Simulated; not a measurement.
# PaAs2: single-point calculation (part 1 of 2)

System: PaAs2 (6 atoms in the cell).
Method: DFT, PBE, plane waves, PAW, Ueff = 3 eV on Pa f, spin-polarised.

The structure was built on a prototype by a generator; it need not be a known phase. Figures and captions count atoms from 1; the log counts them from 0 in places.

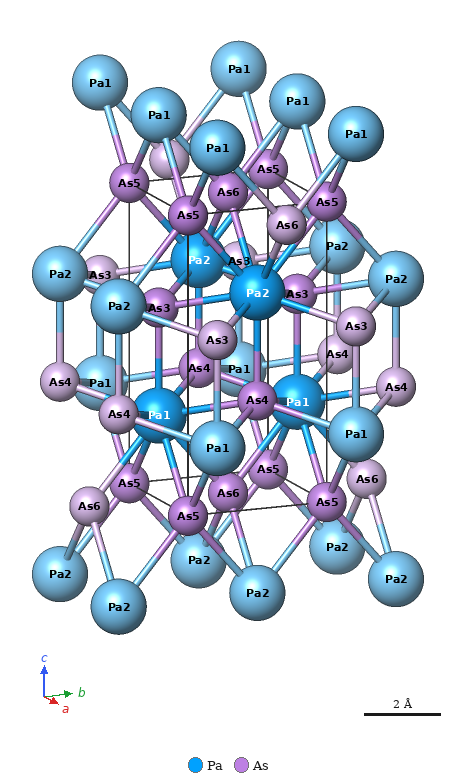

*The input geometry (ball-and-stick view of the cell of the calculation, seen slightly off an axis; neighbours outside the cell are drawn fainter; atoms are numbered from 1 in the order of the input).*

**The input**
```yaml
crystal:
  lattice:
    - [3.965372467837, 3.18848940853e-34, -4.982014700828e-36]
    - [3.18848940853e-34, 3.965372467837, 0.0]
    - [-8.78337676921e-36, 0.0, 8.13776042329]
  atoms:
    - { symbol: Pa, position: [0.5, -5.345529420184e-51, 0.2797398442691], spin: 1.0 }
    - { symbol: Pa, position: [4.667589673235e-34, 0.5, 0.7202600661183], spin: -1.0 }
    - { symbol: As, position: [0.5, -5.345529420184e-51, 0.6390735175802] }
    - { symbol: As, position: [1.605160281754e-33, 0.5, 0.3609273029606] }
    - { symbol: As, position: [-2.110154527699e-33, -7.739566187729e-84, -3.654640989692e-07] }
    - { symbol: As, position: [0.5, 0.5, -3.654640989692e-07] }
basis:
  ecutwfc: 420
  ecutrho_ratio: 4
kpoints:
  mp_grid: { grid: [6, 6, 4] }
hamiltonian:
  xc: pbe
  hubbard: { sites: [{ species: Pa, l: f, u_eff: 3.0 }] }
scf:
  occupations: { method: gaussian, width: 0.05 }
  algorithm: density_mixing
output:
  forces: true
  stress: true
magnetization:
  spin_polarized: true
```

Launched with:
```bash
dft run input.yaml --threads 8 --pin off --max-ram 12288MiB --backend cpu --events-out ev --progress --plain --runs-dir out
```

**What the program printed**
```
Pa: projections on atomic orbitals take those of the free atom [Xe 4f14 5d10] 5f2 6s2 6p6 6d1 7s2, of charge +0.00 (hamiltonian.pseudopotentials.projection_atoms); the dataset's partial waves leave at most 6.5e-5 of an orbital's norm unspanned inside its sphere
As: projections on atomic orbitals take those of the free atom [Ar] 3d10 4s2 4p3, of charge +0.00 (hamiltonian.pseudopotentials.projection_atoms); the dataset's partial waves leave at most 1.7e-6 of an orbital's norm unspanned inside its sphere
band count auto-derived: 61, from the close of a first SCF at 53 (N_el = 86.0; filled up to band 43; 53 by the electrons, moments and atoms)
Engine: dft, aarch64-unknown-linux-gnu
Pseudopotentials: kind: paw
Pseudopotential: Pa, paw, valence charge 13, recommended cutoff 420 eV (normal), Pa.paw
Pseudopotential: As, paw, valence charge 15, recommended cutoff 420 eV (normal), As.paw
Functional definition: PBE
  parameter kappa = 0.804
  parameter beta = 0.06672455060314922
  exchange = pbe_x(kappa = kappa, mu = beta*pi^2/3)
  correlation = pbe_c(beta = beta)
Crystal: 6 atoms, lattice volume = 127.960 Å³
Basis set: ecut = 420 eV, 2499 PW (Γ), exchange–correlation on 54×54×120 points (8 copies of the dense FFT grid, shifted against one another)
Bands: 53, of which v1, the nominal top of the filled ones, is band 43 counted from 1 (42 counted from 0)
Symmetry: 8 space group operations
Space group: P4mm (ITA 99), of the structure as read, at distance tolerance 5.0e-5 Å
Magnetic group: BNS 129.413 (UNI 1073), of the structure as read, at distance tolerance 5.0e-5 Å
k-points: 30 of 144 (time reversal used)
Non-local potential: Pa, projectors of the file, l = 0: 3, l = 1: 2, l = 2: 2, l = 3: 3
Non-local potential: As, projectors of the file, l = 0: 2, l = 1: 2, l = 2: 3, l = 3: 1
PAW form: soft (Blöchl's): semilocal exchange-correlation on the pseudo side does not see the compensation charge
PAW one-centre angular grid: Pa, 590 points (default); XC on 64 Gauss nodes
PAW one-centre angular grid: As, 590 points (default); XC on 64 Gauss nodes
Initial density: superposition of atomic densities (chi_scale 0.1, normalization cell, long waves kept (reshape's long-wave potential 0.08 eV rms))
Starting moments: Σ|m| = 2 μB on 2 of 6 sites
Starting magnetic order: antiferromagnet; an inversion exchanges its spin sublattices: spin-degenerate at every k-point
Initial wavefunctions: pseudopotential atomic-orbital guess
Functional: x = pbe(κ = 0.804, μ = 0.2195149727645171), c = pbe(β = 0.06672455060314922)
SCF iter   1: F=—  HF=-46722.566606 eV  |F-HF|=—  |Δ(HF+E_count)|=         —  Δρ=2.75e-2 (↑2.75e-2 ↓2.75e-2)  dr2=6.19e0  dr2_m=9.92e-2  M=-0.000 μB ∫|m|=1.015 μB  β_m=0.30  ethr=3.10e-3  ⟨swp⟩=5.7  Hψ=11036  notcnv=0
preconditioner: auto → Kerker (q_TF=auto, 2.553 Å⁻¹)  [metal: Δε(μ)=0.025 eV  Ē_g=10.336 eV  σ=0.050 eV  W_gap=0.28  n_scr=38 (ndim 8)  ℏωp=21.3 eV  f_vac=0.000  D(μ)=1.40/eV (n_scr^D=2)]
spin=Collinear: Kerker preconditioning applied to the charge; magnetization (m = ρ↑ − ρ↓) channel mixes plain (no charge-response kernel on spin).
SCF iter   2: F=—  HF=-46722.090083 eV  |F-HF|=—  |Δ(HF+E_count)|=   4.77e-1  Δρ=1.97e-2 (↑1.97e-2 ↓1.97e-2)  dr2=3.67e0  dr2_m=5.11e-2  M=-0.000 μB ∫|m|=0.966 μB  β_m=0.30  ethr=3.10e-3  ⟨swp⟩=2.5  Hψ=4220  notcnv=0  defer=154
SCF iter   3: F=—  HF=-46721.471942 eV  |F-HF|=—  |Δ(HF+E_count)|=   6.18e-1  Δρ=9.13e-3 (↑9.12e-3 ↓9.13e-3)  dr2=9.53e-1  dr2_m=2.30e-2  M=-0.000 μB ∫|m|=1.159 μB  β_m=0.30  ethr=3.10e-3  ⟨swp⟩=3.8  Hψ=5434  notcnv=0  defer=154
SCF iter   4: F=—  HF=-46721.465891 eV  |F-HF|=—  |Δ(HF+E_count)|=   6.05e-3  Δρ=6.19e-3 (↑6.18e-3 ↓6.19e-3)  dr2=2.85e-1  dr2_m=2.00e-2  M=0.000 μB ∫|m|=0.885 μB  β_m=0.30  ethr=1.11e-3  ⟨swp⟩=3.3  Hψ=5395  notcnv=0  defer=150
SCF iter   5: F=—  HF=-46721.443340 eV  |F-HF|=—  |Δ(HF+E_count)|=   2.26e-2  Δρ=3.48e-3 (↑3.48e-3 ↓3.48e-3)  dr2=2.26e-2  dr2_m=9.75e-3  M=-0.000 μB ∫|m|=0.873 μB  β_m=0.30  ethr=3.31e-4  ⟨swp⟩=3.3  Hψ=4599  notcnv=0  defer=150
SCF iter   6: F=—  HF=-46721.456043 eV  |F-HF|=—  |Δ(HF+E_count)|=   1.27e-2  Δρ=3.27e-3 (↑3.27e-3 ↓3.27e-3)  dr2=1.92e-2  dr2_m=9.45e-3  M=0.000 μB ∫|m|=0.778 μB  β_m=0.30  ethr=2.62e-5  ⟨swp⟩=3.2  Hψ=6576  notcnv=0  defer=150
SCF iter   7: F=—  HF=-46721.465203 eV  |F-HF|=—  |Δ(HF+E_count)|=   9.16e-3  Δρ=2.28e-3 (↑2.28e-3 ↓2.28e-3)  dr2=9.26e-4  dr2_m=5.87e-3  M=0.000 μB ∫|m|=0.744 μB  β_m=0.30  ethr=2.23e-5  ⟨swp⟩=3.1  Hψ=4750  notcnv=0  defer=152
SCF iter   8: F=—  HF=-46721.471798 eV  |F-HF|=—  |Δ(HF+E_count)|=   6.60e-3  Δρ=2.00e-3 (↑2.00e-3 ↓2.00e-3)  dr2=3.11e-4  dr2_m=4.64e-3  M=-0.000 μB ∫|m|=0.697 μB  β_m=0.30  ethr=1.08e-6  ⟨swp⟩=2.3  Hψ=5831  notcnv=0  defer=156
SCF iter   9: F=—  HF=-46721.476120 eV  |F-HF|=—  |Δ(HF+E_count)|=   4.32e-3  Δρ=1.75e-3 (↑1.75e-3 ↓1.75e-3)  dr2=1.48e-4  dr2_m=3.57e-3  M=0.000 μB ∫|m|=0.658 μB  β_m=0.30  ethr=3.62e-7  ⟨swp⟩=2.8  Hψ=4360  notcnv=0  defer=158
Mixer restart at iter 9: flushing history
spin-set hold released at iteration 9 (site moments contracting): the magnetisation degrees of freedom join the quasi-Newton model from the next iteration; the mixer history was flushed
SCF iter  10: F=—  HF=-46721.479078 eV  |F-HF|=—  |Δ(HF+E_count)|=   2.96e-3  Δρ=1.57e-3 (↑1.57e-3 ↓1.57e-3)  dr2=1.21e-4  dr2_m=2.87e-3  M=0.000 μB ∫|m|=0.623 μB  β_m=0.39  ethr=1.72e-7  ⟨swp⟩=2.6  Hψ=5382  notcnv=0  defer=158
SCF iter  11: F=—  HF=-46721.484835 eV  |F-HF|=—  |Δ(HF+E_count)|=   5.76e-3  Δρ=1.01e-3 (↑1.01e-3 ↓1.01e-3)  dr2=8.29e-5  dr2_m=1.18e-3  M=0.000 μB ∫|m|=0.492 μB  β_m=0.82  ethr=1.40e-7  ⟨swp⟩=3.8  Hψ=7084  notcnv=0  defer=160
SCF iter  12: F=—  HF=-46721.487149 eV  |F-HF|=—  |Δ(HF+E_count)|=   2.31e-3  Δρ=4.91e-4 (↑4.91e-4 ↓4.88e-4)  dr2=9.36e-5  dr2_m=2.74e-4  M=-0.000 μB ∫|m|=0.351 μB  β_m=0.91  ethr=9.64e-8  ⟨swp⟩=3.5  Hψ=7253  notcnv=0  defer=162
SCF iter  13: F=—  HF=-46721.488269 eV  |F-HF|=—  |Δ(HF+E_count)|=   1.12e-3  Δρ=2.15e-4 (↑2.04e-4 ↓2.15e-4)  dr2=6.03e-5  dr2_m=4.77e-5  M=0.000 μB ∫|m|=0.222 μB  β_m=0.96  ethr=9.64e-8  ⟨swp⟩=3.6  Hψ=7039  notcnv=0  defer=160
SCF iter  14: F=—  HF=-46721.488628 eV  |F-HF|=—  |Δ(HF+E_count)|=   3.59e-4  Δρ=1.25e-4 (↑1.25e-4 ↓8.39e-5)  dr2=3.72e-5  dr2_m=1.01e-5  M=-0.000 μB ∫|m|=0.132 μB  β_m=0.96  ethr=7.01e-8  ⟨swp⟩=3.5  Hψ=6572  notcnv=0  defer=150
SCF iter  15: F=—  HF=-46721.488722 eV  |F-HF|=—  |Δ(HF+E_count)|=   9.39e-5  Δρ=1.16e-4 (↑3.58e-5 ↓1.16e-4)  dr2=7.46e-5  dr2_m=3.13e-6  M=0.000 μB ∫|m|=0.081 μB  β_m=0.85  ethr=4.33e-8  ⟨swp⟩=3.0  Hψ=6254  notcnv=0  defer=146
SCF iter  16: F=—  HF=-46721.488743 eV  |F-HF|=—  |Δ(HF+E_count)|=   2.16e-5  Δρ=6.29e-5 (↑6.29e-5 ↓2.70e-5)  dr2=1.41e-5  dr2_m=1.62e-6  M=-0.000 μB ∫|m|=0.059 μB  β_m=0.92  ethr=4.33e-8  ⟨swp⟩=2.9  Hψ=5291  notcnv=0  defer=141
SCF iter  17: F=—  HF=-46721.488758 eV  |F-HF|=—  |Δ(HF+E_count)|=   1.47e-5  Δρ=3.07e-5 (↑2.46e-5 ↓3.07e-5)  dr2=1.58e-6  dr2_m=7.56e-7  M=0.000 μB ∫|m|=0.043 μB  β_m=0.96  ethr=1.63e-8  ⟨swp⟩=2.5  Hψ=5671  notcnv=0  defer=140
SCF iter  18: F=—  HF=-46721.488769 eV  |F-HF|=—  |Δ(HF+E_count)|=   1.09e-5  Δρ=1.72e-5 (↑1.72e-5 ↓1.37e-5)  dr2=1.41e-6  dr2_m=2.05e-7  M=-0.000 μB ∫|m|=0.022 μB  β_m=0.93  ethr=1.84e-9  ⟨swp⟩=3.4  Hψ=6090  notcnv=0  defer=140
SCF iter  19: F=—  HF=-46721.488772 eV  |F-HF|=—  |Δ(HF+E_count)|=   2.87e-6  Δρ=7.84e-6 (↑7.84e-6 ↓7.36e-6)  dr2=4.26e-7  dr2_m=4.21e-8  M=0.000 μB ∫|m|=0.009 μB  β_m=0.96  ethr=1.64e-9  ⟨swp⟩=3.1  Hψ=5959  notcnv=0  defer=138
SCF iter  20: F=—  HF=-46721.488772 eV  |F-HF|=—  |Δ(HF+E_count)|=   5.19e-7  Δρ=6.18e-6 (↑6.14e-6 ↓6.18e-6)  dr2=3.60e-7  dr2_m=1.68e-9  M=0.000 μB ∫|m|=0.002 μB  β_m=0.85  ethr=4.95e-10  ⟨swp⟩=3.4  Hψ=6285  notcnv=0  defer=132
SCF iter  21: F=-46721.488772 eV  HF=-46721.488772 eV  |F-HF|=1.59e-8  |Δ(HF+E_count)|=   1.95e-8  Δρ=2.10e-6 (↑2.10e-6 ↓2.08e-6)  dr2=3.12e-8  dr2_m=1.02e-9  M=0.000 μB ∫|m|=0.001 μB  ethr=1.16e-10  ⟨swp⟩=10.7  Hψ=14147  notcnv=0
SCF 1, on 53 bands, converged in 21 iterations: F = -46721.488772 eV; the run's SCF on all bands comes behind
  greatest PAW one-centre occupation: 0.999 electrons in one spin orbital (limit 2), on the As atom at site 4 (counted from 0), in its partial waves of l = 2
The result of the SCF on 53 bands, without a stress, told ahead of the SCF on all bands, whose result is the run's:
SCF converged after 21 iterations
Magnetization: 0.0000 μB (43.0000 up, 43.0000 down)
Absolute magnetization: 0.0009 μB (∫|ρ↑−ρ↓|, with the PAW one-centre terms)
Spin contamination: 0.0000 ħ² per cell (⟨S²⟩ above its minimum at these occupations)
Per-site moments (μB) at R_I (Å): [(-0.00030484196317515983, 1.1883002326109524), (0.0003120707845224459, 1.1882995319099143), (-1.0150987524312072e-5, 1.1882995319099143), (9.467151607603547e-6, 1.1883002326109524), (-9.980873410700336e-8, 1.1566259767994158), (-9.980873427903191e-8, 1.1566259767994158)]
Free energy (F): -46721.488772 eV
Harris-Foulkes:  -46721.488772 eV  (|F-HF|=1.59e-8)
Internal energy: -46721.484338 eV  (E = F + TS)
E sigma→0 (E₀):  -46721.486555 eV
Entropy (-TS):   -0.004434 eV (-0.739 meV/atom)
Fermi energy:    15.577650 eV
--- Per-component energies (eV) ---
  E_band       = -642.433613
  E_kinetic    = 915.358524
  E_local      = -6975.331123  (includes V_loc(G=0)·N_el)
  E_nonlocal   = -2317.710069
  E_hartree    = 3839.852350
  E_xc         = -795.845035
  E_vxc        = -684.803827  (∫ρ·V_xc dr)
  E_hubbard    = 3.894644  (on-site DFT+U / exact-exchange correction)
  E_vhub       = 3.359989  (the Hubbard potential's part of the band-sum identity)
  E_paw        = -32252.457804  (= ΣΔE_a)
  E_vpaw       = 736.988102  (= ΣTr[D̂ρ^β])
  E_aug_tail   = 0.000037  (compensation charges beyond the density's cutoff)
  E_ewald      = -9139.245862
  E_smearing   = -0.004434  (= −TS)
  E_closure    = 0.000000  (closes the sum)
  Σ components = -46721.488772   (vs F -46721.488772, Δ=0.00e0)
--- Forces (eV/Å), atoms counted from 1 ---
  atom   1  Pa     0.00000000     0.00000000    -0.00403382
  atom   2  Pa    -0.00000000    -0.00000000     0.00403704
  atom   3  As    -0.00000000    -0.00000000    -0.00328675
  atom   4  As     0.00000000     0.00000000     0.00323144
  atom   5  As     0.00000000     0.00000000     0.00002611
  atom   6  As    -0.00000000    -0.00000000     0.00002611
  max |Σ_I F_I| component: 1.09e-7 eV/Å
--- Band table (eV; the first three rows and the last of 60) ---
  k-point 0 ↑: bands = ["-27.6972", "-27.6917", "-20.3881", "-20.3592", "-20.3167", "-20.2848", "-20.2634", "-20.2634", "-20.2434", "-20.2434", "-20.2388", "-20.2016", "-19.6364", "-19.6354", "-19.6323", "-19.6300", "-19.6251", "-19.6251", "-19.6222", "-19.6222", "-19.6119", "-19.6105", "-4.4799", "-4.0763", "-3.9457", "-3.9457", "-3.8932", "-3.8932", "1.9563", "4.5121", "4.5504", "7.4310", "10.8162", "11.3143", "11.3143", "11.5412", "12.6251", "13.4134", "13.4134", "14.1009", "14.2619", "14.2619", "15.4918", "15.7808", "16.0204", "16.0297", "16.0297", "16.3583", "16.3616", "16.3616", "16.4489", "16.5364", "17.2361"]
  k-point 1 ↑: bands = ["-27.6968", "-27.6920", "-20.3881", "-20.3592", "-20.3167", "-20.2848", "-20.2634", "-20.2634", "-20.2434", "-20.2434", "-20.2388", "-20.2016", "-19.6364", "-19.6354", "-19.6323", "-19.6300", "-19.6251", "-19.6251", "-19.6222", "-19.6222", "-19.6119", "-19.6105", "-4.4284", "-4.1397", "-3.9408", "-3.9408", "-3.8982", "-3.8982", "2.1042", "4.0897", "4.7494", "7.4322", "10.8920", "11.3445", "11.3445", "11.9091", "12.5224", "13.3180", "13.3180", "14.3090", "14.3090", "14.3928", "14.9356", "15.5881", "16.0023", "16.0023", "16.0070", "16.3645", "16.3769", "16.3769", "16.4686", "16.5223", "16.9231"]
  k-point 2 ↑: bands = ["-27.6964", "-27.6924", "-20.3881", "-20.3592", "-20.3167", "-20.2848", "-20.2634", "-20.2634", "-20.2434", "-20.2434", "-20.2388", "-20.2016", "-19.6364", "-19.6354", "-19.6323", "-19.6300", "-19.6251", "-19.6251", "-19.6222", "-19.6222", "-19.6119", "-19.6105", "-4.3242", "-4.2557", "-3.9344", "-3.9344", "-3.9047", "-3.9047", "2.2905", "3.7785", "4.8043", "7.4335", "10.8857", "11.3766", "11.3766", "12.4376", "12.7220", "13.2276", "13.2276", "13.9037", "14.3512", "14.3512", "14.8326", "15.2320", "15.9740", "15.9740", "16.0591", "16.3717", "16.3923", "16.3923", "16.4847", "16.5075", "16.8039"]
```

Time and hardware: the run behind this (6 atoms in its input) took 28 s (wall time) on 8 threads of Arm Neoverse V1, with a peak memory of 0.93 GiB. The host was shared with other jobs. The program was a development build.
